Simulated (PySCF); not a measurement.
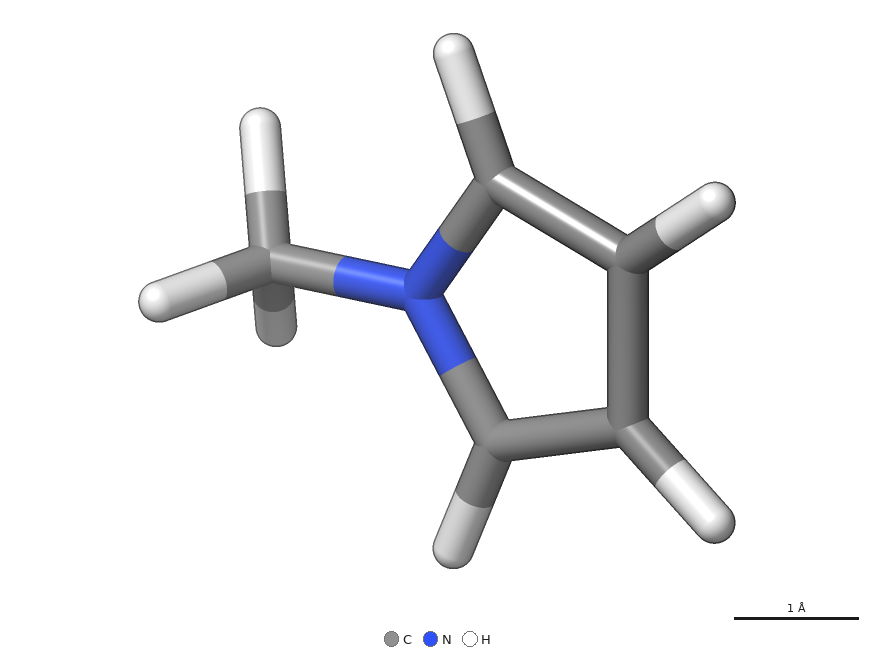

Rendered structure (stick style).

Give the formula.

C5H7N, 13 atoms: 5 carbon, 7 hydrogen and 1 nitrogen.

Does it have rings?

Independent rings (smallest set): 1 of 5 members, 1 of them aromatic.

The parts below concern this one geometry. Atoms keep their numbers from picture to picture. The geometry was computed by an optimisation with PBE0-D3(BJ)/def2-SVP. No frequency run is at hand to confirm it as a minimum.

### Geometry

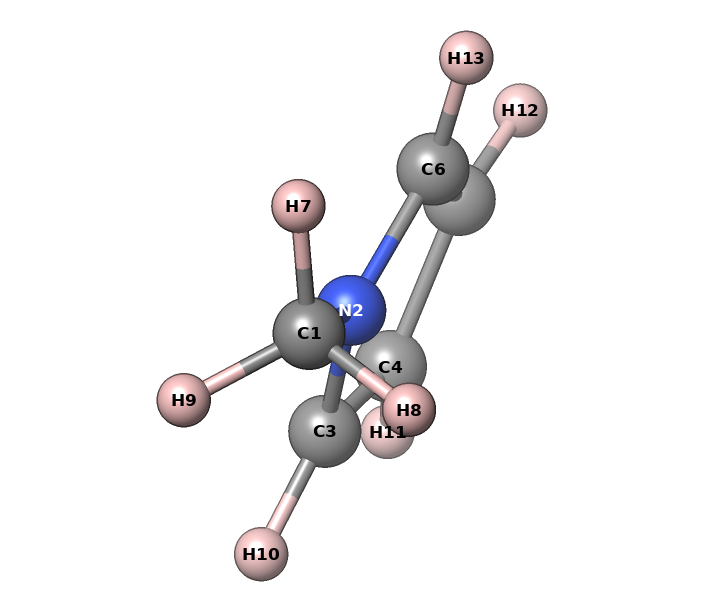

N2 lies behind C1. The molecule seen a little off the C1–N2 bond, C1 in front. Distant atoms are faded towards the background colour. No frequency run is at hand to confirm it as a minimum.

What is the torsion angle H7–C1–N2–C3? The sign is positive where the front bond must turn clockwise to cover the back bond.

−160°, antiperiplanar (anti).

### Electronic properties

No frequency run is at hand to confirm it as a minimum. Properties computed with B3LYP/6-31G*, gas phase (PySCF 2.14.0).

What is the HOMO–LUMO gap?

6.71 eV.

Give the dipole moment at this level.

2.07 D.

What is the HOMO energy (Kohn–Sham orbital)?

−5.41 eV.

### Quadrupole coupling

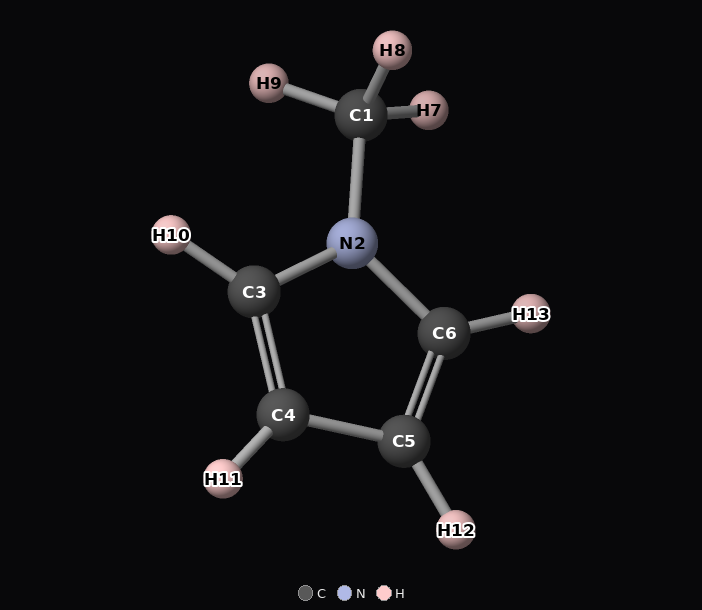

No frequency run is at hand to confirm it as a minimum. Electric field gradients from the ground-state density, B3LYP/6-31G* (PySCF 2.14.0), non-relativistic apart from any core potentials.

Give the largest field-gradient component, the quadrupole coupling constant and the asymmetry for 14N at N2 (Q = 20.44 mb), 2H at H7 (Q = 2.86 mb), 2H at H8 (Q = 2.86 mb).

| atom | V_zz (a.u.) | e²qQ/h (MHz) | η |
| --- | --- | --- | --- |
| N2 | −0.638 | −3.07 | 0.24 |
| H7 | 0.277 | 0.186 | 0.07 |
| H8 | 0.271 | 0.182 | 0.05 |

### Spin–spin coupling

No frequency run is at hand to confirm it as a minimum. Properties computed with B3LYP/6-31G* indirect spin-spin coupling, non-relativistic, gas phase (PySCF 2.14.0). Isotopes: 13C, 1H, 15N.

Give the spin–spin coupling constants of these pairs, with the number of bonds between them: C1/N2, N2/C3, N2/C6, N2/H8, N2/H9, N2/H10, N2/C5, N2/H13, N2/C4, N2/H7, N2/H12, N2/H11.

| pair | bonds apart | J (Hz) |
| --- | --- | --- |
| C1, N2 | 1 | −19.2 |
| N2, C3 | 1 | −21.8 |
| N2, C6 | 1 | −21.9 |
| N2, H8 | 2 | 1.0 |
| N2, H9 | 2 | 0.9 |
| N2, H10 | 2 | −3.3 |
| N2, C5 | 2 | −4.2 |
| N2, H13 | 2 | −3.3 |
| N2, C4 | 2 | −4.1 |
| N2, H7 | 2 | 1.0 |
| N2, H12 | 3 | −4.0 |
| N2, H11 | 3 | −4.0 |

Wall times with 13 atoms in the input: B3LYP/6-31G* indirect spin-spin coupling, 12 s; PBE0-D3(BJ)/def2-SVP geometry optimisation, 48 s. They ran on one thread of Arm Neoverse V1. Each time covers all that its run computed. The hosts were shared with other jobs.
